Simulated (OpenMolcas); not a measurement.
# SnH4 (SMILES [SnH4]) at 3 levels

Aim: a comparison of 3 runs (TPSS/3-21G, r2SCAN/def2-TZVP, CCSD(T)/ANO-R1) of SnH4. 

The results are computed with OpenMolcas 26.06.

4 further runs of the same task are left out: 1 that didn't finish, 3 set aside as unsound or not needed.

## Step 1: Starting point

SnH4 has 5 atoms, charge 0, and is taken as a singlet. SMILES: `[SnH4]`. The shape comes from GFN2-xTB, which is rough for such elements, and wasn't checked as a minimum.

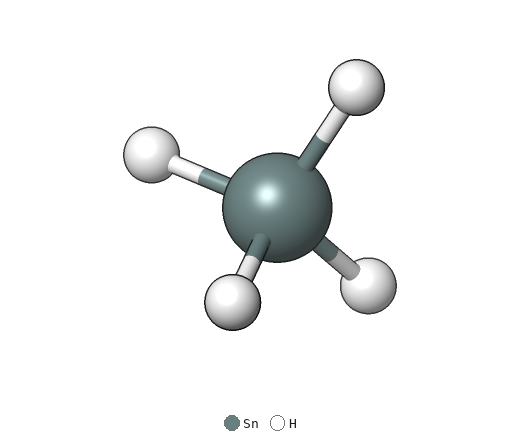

The structure, seen from a chosen angle (tin teal, hydrogen white).

## Step 2: Energy and forces at TPSS/3-21G (run 1)

File run.input:

```
>>> EXPORT MOLCAS_PRINT=2
&GATEWAY
BasLib=$CurrDir
Coord
5
bohr
Sn    -0.00013228     0.00000000    -0.00039684
H      1.49583161    -1.55091713     2.22322499
H     -2.84127882     0.73304366     0.98919604
H     -0.21083674    -1.77078676    -2.53179837
H      1.55641623     2.58864133    -0.68022582
Basis=3-21G
Group=NoSym
&SEWARD
GridInput
Grid=UltraFine
End of Grid
&SCF
KSDFT=2
1.0 MGGA_X_TPSS
1.0 MGGA_C_TPSS
Thresholds=1e-10 1e-07 1e-07 1e-05
PrOrbitals=1 1
&ALASKA
```

The basis set 3-21G is read from a file made from the Basis Set Exchange's data (not shown).

On the command line:

```
$ export MOLCAS_MEM=1860
$ pymolcas run.input > run.log
```

What it wrote:

```text
--- Start Module: gateway ---
[...]
--- Stop Module: gateway /rc=_RC_ALL_IS_WELL_ ---
[...]
      Basis functions           39
[...]
--- Start Module: scf ---
[...]
       Convergence after   8 Iterations
[...]
::    Total KS-DFT energy                           -6000.8361920871
[...]
      Total spin, S                                     0.0000000000
[...]
      Total electronic charge=   54.000000
      Total            charge=   -0.000000
[...]
      Dipole Moment (debye):
      Origin of the operator (angstrom)=   -0.0001   -0.0000   -0.0002
                   X= -3.1541E-04               Y=  9.0868E-05               Z= -1.2978E-03           Total=  1.3387E-03
      Quadrupole Moment (debye*angstrom):
[...]
--- Stop Module: scf /rc=_RC_ALL_IS_WELL_ ---
[...]
--- Start Module: alaska ---
[...]
 *              Molecular gradients               *
 **************************************************
  Irreducible representation: a
 ------------------------------------------------------------------------------------------
                              X                       Y                       Z
 ------------------------------------------------------------------------------------------
  SN1               5.83144559919437E-05    1.17740012884533E-04   -2.61893726281595E-05
  H2               -1.64264051729690E-02    1.70003101123282E-02   -2.43549117439050E-02
  H3                3.11402050055261E-02   -8.05911666070802E-03   -1.07989666692014E-02
  H4                2.33416402874997E-03    1.93989938722963E-02    2.77213101308096E-02
  H5               -1.71062783172804E-02   -2.84579273367882E-02    7.45875765493031E-03
 ------------------------------------------------------------------------------------------
--- Stop Module: alaska /rc=_RC_ALL_IS_WELL_ ---
[...]
```

It took 7.5 s on 1 thread of Arm Neoverse V1, shared host; peak memory 0.38 GiB.

## Step 3: Energy and forces at r2SCAN/def2-TZVP (core potential) (run 2)

File mol.input:

```
* H4Sn Kohn-Sham DFT
>>> EXPORT MOLCAS_PRINT=2
&GATEWAY
BasLib=$CurrDir
Coord
5
angstrom
Sn      -0.000070       0.000000      -0.000210
H        0.791560      -0.820710       1.176480
H       -1.503540       0.387910       0.523460
H       -0.111570      -0.937060      -1.339770
H        0.823620       1.369850      -0.359960
Basis=def2-TZVP
Group=NoSym
&SEWARD
GridInput
Grid=UltraFine
End of Grid
&SCF
KSDFT=2
1.0 MGGA_X_R2SCAN
1.0 MGGA_C_R2SCAN
Thresholds=1e-10 1e-07 1e-07 1e-05
PrOrbitals=1 2
&ALASKA
```

The basis set def2-TZVP is read from a file made from the Basis Set Exchange's data (not shown).

On the command line:

```
$ export MOLCAS_MEM=1860
$ pymolcas mol.input > mol.log
```

What it wrote:

```text
--- Start Module: gateway ---
[...]
--- Stop Module: gateway /rc=_RC_ALL_IS_WELL_ ---
[...]
      Basis functions           74
[...]
--- Start Module: scf ---
[...]
       Convergence after  10 Iterations
[...]
::    Total KS-DFT energy                            -216.7364860374
[...]
      Total spin, S                                     0.0000000000
[...]
      Total electronic charge=   26.000000
      Total            charge=   -0.000000
[...]
      Dipole Moment (debye):
      Origin of the operator (angstrom)=   -0.0001   -0.0000   -0.0002
                   X= -2.4813E-04               Y=  9.9526E-05               Z= -1.1065E-03           Total=  1.1384E-03
      Quadrupole Moment (debye*angstrom):
[...]
--- Stop Module: scf /rc=_RC_ALL_IS_WELL_ ---
[...]
--- Start Module: alaska ---
[...]
 *              Molecular gradients               *
 **************************************************
  Irreducible representation: a
 ------------------------------------------------------------------------------------------
                              X                       Y                       Z
 ------------------------------------------------------------------------------------------
  SN1               6.89294427336097E-05    3.36399907868392E-05   -3.91317124121852E-05
  H2               -9.69363464228712E-03    1.00262350156086E-02   -1.43315292363715E-02
  H3                1.83157767894024E-02   -4.74734707506497E-03   -6.32906716609782E-03
  H4                1.37895920007175E-03    1.14377941920747E-02    1.63168341107340E-02
  H5               -1.00700307899084E-02   -1.67503221234040E-02    4.38289400413872E-03
 ------------------------------------------------------------------------------------------
--- Stop Module: alaska /rc=_RC_ALL_IS_WELL_ ---
[...]
```

Run time: 19 s. Hardware: 1 thread of Arm Neoverse V1, shared host; peak memory 0.43 GiB.

## Step 4: The energy at CCSD(T)/ANO-R1 (sfX2C) (run 3)

File mol.input:

```
* H4Sn CCSD(T)

&gateway
 xbas
 Sn.ANO-R1
 H.ANO-R1
 End of Basis
 zmat
 Sn1
 H2 1 1.638549
 H3 1 1.638636 2 109.41151
 H4 1 1.638577 2 109.48245 3 -120.03505
 H5 1 1.638406 2 109.48563 3 119.9858
 End of ZMAT
 finite
 rx2c

&seward

&scf
 thresholds=1e-06 0.001 0.001 0.01
 iterations=75
 prorbitals=1 2

&rasscf
 fileorb=$Project.ScfOrb
 spin=1
 nactel=0 0 0
 inactive=27
 ras2=0
 outorbitals=Canonical
 orblisting=Few

&motra
 jobiph
 frozen=18

&ccsdt
 cct
 triples=2
 iterations=50
 accuracy=1e-05
 extrapolation=5 4
```

On the command line:

```
$ export MOLCAS_MEM=1860
$ pymolcas mol.input > mol.log
```

What it wrote:

```text
--- Start Module: gateway ---
[...]
--- Stop Module: gateway /rc=_RC_ALL_IS_WELL_ ---
[...]
      Basis functions           63
[...]
       Convergence after   7 Iterations
[...]
::    Total SCF energy                              -6176.1069302857
[...]
      Total spin, S                                     0.0000000000
[...]
      Number of active orbitals                  0
[...]
      Spin quantum number                      0.0
[...]
      Active orbitals                            0
[...]
      Number of CSFs                             1
[...]
      Number of root(s) required                 1
[...]
      Convergence after  4 iterations
[...]
      Natural orbitals and occupation numbers for root  1
      ************************************************************************************************************************
      *                                                    Final results                                                     *
      ************************************************************************************************************************
[...]
::    RASSCF root number  1 Total energy:  -6176.10693029
[...]
      Total electronic charge=   54.000000
      Total            charge=   -0.000000
[...]
      Dipole Moment (debye):
      Origin of the operator (angstrom)=    0.0000   -0.0000    0.0000
                   X= -5.8855E-04               Y=  5.6892E-04               Z= -1.2932E-03           Total=  1.5305E-03
      Quadrupole Moment (debye*angstrom):
[...]
--- Start Module: motra ---
[...]
      *** WARNING: Default frozen orbitals is overwritten by user input.
      *** Default values:  18
[...]
--- Stop Module: motra /rc=_RC_ALL_IS_WELL_ ---
--- Start Module: ccsdt ---
[...]
      Convergence after                     7  Iterations
      Total energy (diff) :   -6176.56564506      -0.00000363
[...]
 METHOD                       : CCSD+T(CCSD)+<T3(1)WT1> = CCSD(T)
[...]
       CCSD     =     -6176.5656450571105
[...]
--- Stop Module: ccsdt /rc=_RC_ALL_IS_WELL_ ---
[...]
```

It took 9 s on 1 thread of Arm Neoverse V1, shared host; peak memory 0.41 GiB.

## Step 5: Overview of the runs

| run | level | task | nucleus | energy (Eh) | dipole moment (D) of the reference | HOMO energy (eV) | LUMO energy (eV) | wall time |
| --- | --- | --- | --- | --- | --- | --- | --- | --- |
| 1 | TPSS/3-21G | gradient | point | -6000.836192 | 0.00 | -8.24 | 0.97 | 7.5 s |
| 2 | r2SCAN/def2-TZVP (core potential) | gradient | point | -216.736486 | 0.00 | -8.33 | 0.72 | 19 s |
| 3 | CCSD(T)/ANO-R1 (sfX2C) | energy | finite | -6176.571486 | 0.00 | -12.44 | 1.76 | 9 s |

## Step 6: Summary of results

```
                                           quantity           value
                                run 3: total energy  -6176.57149 Eh
          run 3: dipole moment (mean-field density)          0.00 D
         run 3: HOMO energy (Hartree–Fock orbitals)       -12.44 eV
         run 3: LUMO energy (Hartree–Fock orbitals)         1.76 eV
       run 3: HOMO–LUMO gap (Hartree–Fock orbitals)        14.20 eV
run 3: correlation energy (18 core orbitals frozen)      -464.6 mEh
                              run 3: (T) correction       -5.84 mEh
```

Totals of different functionals can't be ranked against each other. Some runs of one species differ in core potentials or relativity; totals across that change don't compare. In run 1 relativity is left out where basis or elements ask for it. All runs together took 35 s, the longest 19 s.
